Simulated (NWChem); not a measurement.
# C2H10Si2 (SMILES [SiH3]CC[SiH3]): levels of theory compared

Wanted: a comparison of 3 runs (HF/STO-3G, HF/3-21G, B3LYP/6-31G*) of C2H10Si2. 

The calculation is run with NWChem 7.3.0.

## Step 1: The molecule

C2H10Si2 has 14 atoms, charge 0, and is taken as a singlet. SMILES: `[SiH3]CC[SiH3]`. Geometry: relaxed at PBE0-D4/def2-TZVP. This is one conformer, not always the lowest.

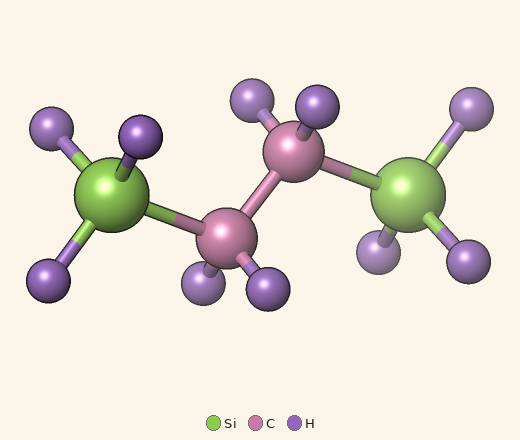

Viewed from a chosen angle; silicon green, carbon pink, hydrogen purple.

## Step 2: Energy and gradient at HF/STO-3G (run 1)

Contents of a.nw:

```
start a
memory stack 880 mb heap 220 mb global 1100 mb
geometry noautosym nocenter noautoz
 Si    -0.641600     2.183000    -0.257800
 C     -0.131600     0.551300     0.519900
 C      0.128900    -0.547000    -0.519000
 Si     0.626600    -2.182400     0.259100
 H     -1.889100     1.998500    -1.049400
 H     -0.883000     3.226300     0.776300
 H      0.426100     2.662000    -1.178400
 H     -0.916500     0.241500     1.219000
 H      0.762000     0.722600     1.130600
 H      0.918200    -0.239400    -1.214100
 H     -0.762600    -0.714100    -1.134000
 H     -0.450000    -2.657100     1.171600
 H      1.869700    -2.006200     1.059300
 H      0.869000    -3.225100    -0.775300
end
basis spherical bse
 Si library STO-3G
 C library STO-3G
 H library STO-3G
end
scf
 singlet
 rhf
 thresh 1e-08
 maxiter 80
 noprint "final vectors analysis"
end
task scf gradient
```

Launch:

```console
$ nwchem a.nw > a.out
```

Output:

```text
[...]
  functions       =    38
[...]
  wavefunction    = RHF
[...]
         Total SCF energy =   -651.855822942311
      One-electron energy =  -1323.769701446030
      Two-electron energy =    461.137860833550
 Nuclear repulsion energy =    210.776017670170
        Time for solution =      4.7s
[...]
                         RHF ENERGY GRADIENTS
    atom               coordinates                        gradient
                 x          y          z           x          y          z
   1 Si     -1.212448   4.125272  -0.487171    0.009026  -0.028386   0.016444
   2 C      -0.248688   1.041806   0.982469    0.004190  -0.017068  -0.012607
   3 C       0.243586  -1.033680  -0.980768   -0.004155   0.017109   0.012602
   4 Si      1.184102  -4.124138   0.489628   -0.008713   0.028398  -0.016430
   5 H      -3.569881   3.776617  -1.983078   -0.028397  -0.004361  -0.018570
   6 H      -1.668628   6.096823   1.466994   -0.005741   0.024476   0.022872
   7 H       0.805212   5.030451  -2.226853    0.024318   0.010763  -0.021521
   8 H      -1.731934   0.456369   2.303576   -0.006407   0.000367   0.006478
   9 H       1.439971   1.365516   2.136524    0.005873   0.003848   0.005837
  10 H       1.735146  -0.452400  -2.294316    0.006445  -0.000355  -0.006445
  11 H      -1.441105  -1.349453  -2.142949   -0.005877  -0.003837  -0.005880
[...]
```

It took 6 s on 1 thread of Intel Xeon Platinum 8375C at 2.90GHz (Ice Lake), shared host; peak memory 0.098 GiB.

## Step 3: Energy and forces at HF/3-21G (run 2)

Contents of geom.xyz:

```xyz
14
C2H10Si2
Si    -0.641600     2.183000    -0.257800
C     -0.131600     0.551300     0.519900
C      0.128900    -0.547000    -0.519000
Si     0.626600    -2.182400     0.259100
H     -1.889100     1.998500    -1.049400
H     -0.883000     3.226300     0.776300
H      0.426100     2.662000    -1.178400
H     -0.916500     0.241500     1.219000
H      0.762000     0.722600     1.130600
H      0.918200    -0.239400    -1.214100
H     -0.762600    -0.714100    -1.134000
H     -0.450000    -2.657100     1.171600
H      1.869700    -2.006200     1.059300
H      0.869000    -3.225100    -0.775300
```

Contents of geom.nw:

```
start geom
title "C2H10Si2"
memory 2200 mb
charge 0
geometry noautosym nocenter noautoz
load geom.xyz
end
basis spherical bse
* library 3-21G
end
scf
thresh 1e-08
maxiter 80
end
task scf gradient
```

Launch:

```console
$ nwchem geom.nw > geom.out
```

Output:

```text
[...]
  functions       =    64
[...]
  wavefunction    = RHF
[...]
         Total SCF energy =   -655.888258449060
      One-electron energy =  -1325.133742363008
      Two-electron energy =    458.469466243778
 Nuclear repulsion energy =    210.776017670170
        Time for solution =      4.1s
[...]
                         RHF ENERGY GRADIENTS
    atom               coordinates                        gradient
                 x          y          z           x          y          z
   1 Si     -1.212448   4.125272  -0.487171    0.004196  -0.013415   0.006966
   2 C      -0.248688   1.041806   0.982469   -0.002479   0.004659  -0.020594
   3 C       0.243586  -1.033680  -0.980768    0.002344  -0.004676   0.020595
   4 Si      1.184102  -4.124138   0.489628   -0.004076   0.013390  -0.006955
   5 H      -3.569881   3.776617  -1.983078    0.000810  -0.000324   0.000487
   6 H      -1.668628   6.096823   1.466994    0.000216  -0.000833  -0.000440
   7 H       0.805212   5.030451  -2.226853   -0.000472  -0.000678   0.000543
   8 H      -1.731934   0.456369   2.303576   -0.003982  -0.000197   0.003991
   9 H       1.439971   1.365516   2.136524    0.003890   0.002040   0.003594
  10 H       1.735146  -0.452400  -2.294316    0.004031   0.000203  -0.003987
  11 H      -1.441105  -1.349453  -2.142949   -0.003877  -0.002015  -0.003608
[...]
```

Run time: 5.4 s. Hardware: 1 thread of Intel Xeon Platinum 8375C at 2.90GHz (Ice Lake), shared host; peak memory 0.1 GiB.

## Step 4: Energy and forces at B3LYP/6-31G(d) (Cartesian functions) (run 3)

Contents of test.nw:

```
start test
memory stack 880 mb heap 220 mb global 1100 mb
charge 0

geometry units angstrom noautosym nocenter noautoz
  Si   -0.641600    2.183000   -0.257800
  C    -0.131600    0.551300    0.519900
  C     0.128900   -0.547000   -0.519000
  Si    0.626600   -2.182400    0.259100
  H    -1.889100    1.998500   -1.049400
  H    -0.883000    3.226300    0.776300
  H     0.426100    2.662000   -1.178400
  H    -0.916500    0.241500    1.219000
  H     0.762000    0.722600    1.130600
  H     0.918200   -0.239400   -1.214100
  H    -0.762600   -0.714100   -1.134000
  H    -0.450000   -2.657100    1.171600
  H     1.869700   -2.006200    1.059300
  H     0.869000   -3.225100   -0.775300
end

basis
  * library 6-31G*
end

dft
  xc b3lyp
  grid xfine
  convergence energy 1e-08
  iterations 100
  mulliken
  print low
end

task dft gradient
```

Launch:

```console
$ nwchem test.nw > test.out
```

Output:

```text
[...]
 d= 0,ls=0.0,diis     1   -661.1733820056 -8.72D+02  7.24D-03  3.99D-01     8.8
[...]
 d= 0,ls=0.0,diis     8   -661.2110071298 -7.09D-11  4.77D-07  1.98D-09    72.5
         Total DFT energy =     -661.211007129820
      One electron energy =    -1330.214432760445
           Coulomb energy =      514.692366219325
    Exchange-Corr. energy =      -56.464958258870
 Nuclear repulsion energy =      210.776017670170
[...]
      Total Density - Mulliken Population Analysis
     ---------------------------------------------
    Atom       Charge   Shell Charges
 -----------   ------   -------------------------------------------------------
    1 Si  14    13.65   2.00  1.99  5.96  1.03  1.91  0.25  0.37  0.13
    2 C    6     6.47   1.99  0.67  2.11  0.64  1.03  0.02
    3 C    6     6.47   1.99  0.67  2.11  0.64  1.03  0.02
    4 Si  14    13.65   2.00  1.99  5.96  1.03  1.91  0.25  0.37  0.13
    5 H    1     1.07   0.51  0.56
    6 H    1     1.07   0.51  0.56
    7 H    1     1.07   0.51  0.56
    8 H    1     0.83   0.52  0.31
    9 H    1     0.83   0.52  0.31
   10 H    1     0.83   0.52  0.31
[...]
                         DFT ENERGY GRADIENTS
    atom               coordinates                        gradient
                 x          y          z           x          y          z
   1 Si     -1.212448   4.125272  -0.487171    0.001400  -0.004572   0.001900
   2 C      -0.248688   1.041806   0.982469    0.000161  -0.001478  -0.003864
   3 C       0.243586  -1.033680  -0.980768   -0.000202   0.001485   0.003865
   4 Si      1.184102  -4.124138   0.489628   -0.001331   0.004540  -0.001890
   5 H      -3.569881   3.776617  -1.983078    0.000412  -0.000471   0.000321
   6 H      -1.668628   6.096823   1.466994    0.000207  -0.000738  -0.000118
   7 H       0.805212   5.030451  -2.226853   -0.000076  -0.000602   0.000335
   8 H      -1.731934   0.456369   2.303576    0.001181   0.000780  -0.001355
   9 H       1.439971   1.365516   2.136524   -0.001503   0.000003  -0.001202
  10 H       1.735146  -0.452400  -2.294316   -0.001157  -0.000771   0.001342
  11 H      -1.441105  -1.349453  -2.142949    0.001500   0.000004   0.001207
[...]
```

It took 90 s on 1 thread of Intel Xeon Platinum 8375C at 2.90GHz (Ice Lake), shared host; peak memory 0.17 GiB.

## Step 5: All runs side by side

```csv
run,level,Cartesian functions,iteration cap,energy (Eh),dipole moment (D),largest force (eV/Å),wall time
1,HF/STO-3G,no,80,-651.855823,0.00,1.760,6 s
2,HF/3-21G,no,80,-655.888258,0.01,1.093,5.4 s
3,B3LYP/6-31G* (Cartesian functions),yes,100,-661.211007,–,0.265,90 s
```

## Step 6: What came out

```
                       quantity          value
            run 3: total energy  -661.21101 Eh
run 3: largest force on an atom     0.265 eV/Å
```

In run 1 the basis is minimal, so the values are rough. All runs together took 1.7 min, the longest 90 s.
